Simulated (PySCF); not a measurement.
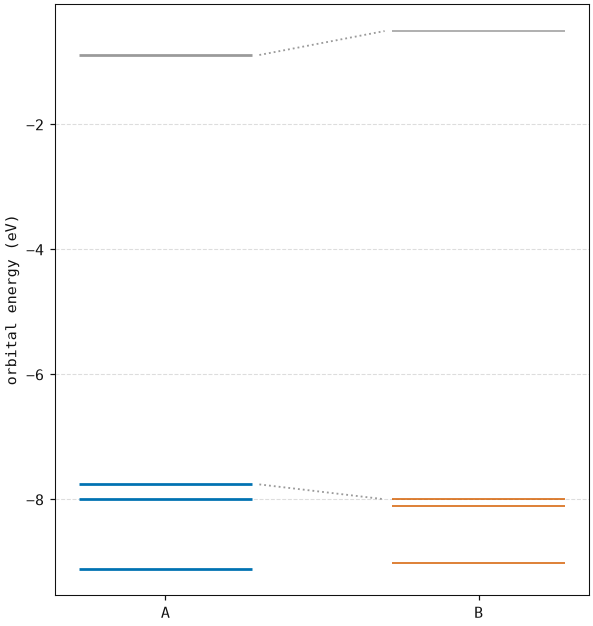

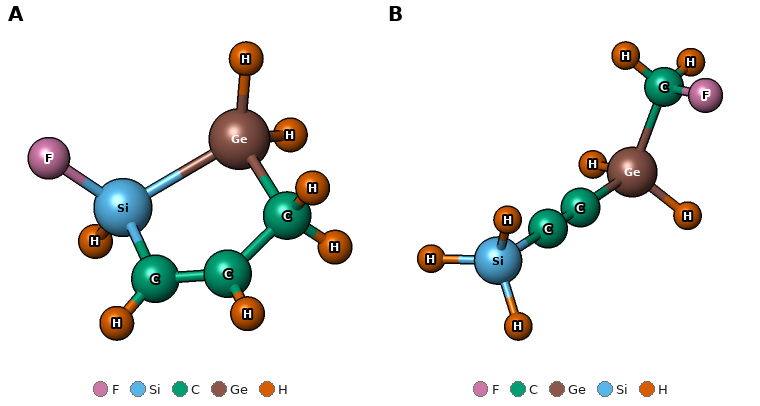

Related molecules: A is C₃H₇FGeSi, SMILES F[Si@@H]1C=C[CH2][GeH2]1, singlet; B is C₃H₇FGeSi, SMILES F[CH2][GeH2][C]#C[SiH3], singlet. Frontier orbital energies, PBE0/def2-SVPD in PySCF 2.14.0, at a GFN2-xTB geometry (no frequency check); drawn are at most three filled levels and, in grey, the LUMO with any level within 0.03 eV of it; dotted lines join the HOMOs and the LUMOs.

Q: What does the change do to the frontier levels?

A: From A to B the HOMO falls by 0.24 eV and the LUMO rises by 0.38 eV, so the separation goes from 6.87 to 7.49 eV.

Limits of at least one run: one conformer of a flexible molecule; the tight-binding geometry is rougher than a DFT one and adds to the error.

Of two timed runs behind this (TDDFT PBE0/def2-SVPD; inputs of 13 atoms), the shorter took 62 s of wall time and the longer 66 s, on one thread of Arm Neoverse N1. The hosts were shared with other jobs.
